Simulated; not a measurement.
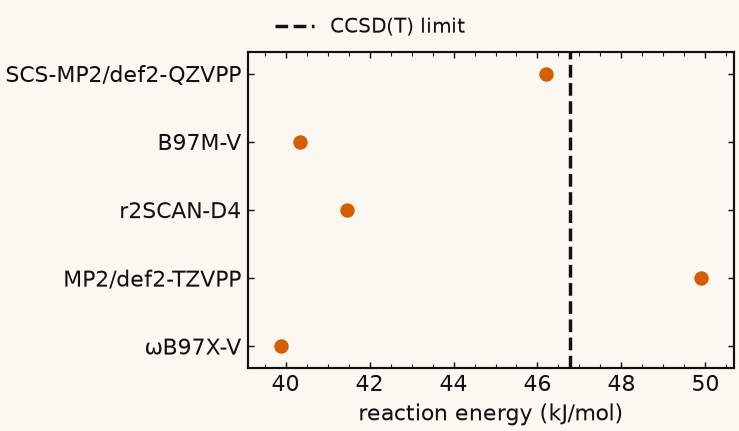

Electronic reaction energy of C₂H₉BSSi (CCBS[SiH3]) + GeSiH₅O₂F (O[SiH](F)[O][GeH3]) → CH₇FGeO₂Si (CO[SiH](F)[O][GeH3]) + CH₇BSSi (CBS[SiH3]) (SMILES in brackets) at several levels (functionals in def2-TZVPP unless a basis is named), isolated molecules at PBE0-D4 triple-zeta geometries, minima by their frequencies, no zero-point or thermal terms. The line is frozen-core CCSD(T) at the basis limit (MP2 extrapolated from triple and quadruple zeta, plus CCSD(T) less MP2 in a smaller set). The distance of SCS-MP2/def2-QZVPP and MP2/def2-TZVPP to the limit includes basis error.

What do zero-point energy and temperature add?

Zero-point change −1.0 kJ/mol; at 298.15 K and 1 bar the CCSD(T) limit plus thermal terms gives an enthalpy of reaction of 46.7 and a free energy of 44.5 kJ/mol (harmonic PBE0-D4 modes, ideal gas).

Which level comes closest to the line (CCSD(T) limit), and which misses most?

Closest SCS-MP2/def2-QZVPP (46.2 kJ/mol), against 46.8 kJ/mol; farthest ωB97X-V (39.9 kJ/mol).

Caveats: no scalar relativity up to krypton; outer-core shells are correlated without core-valence functions, which makes the correlated values less sure; one conformer of each flexible molecule.
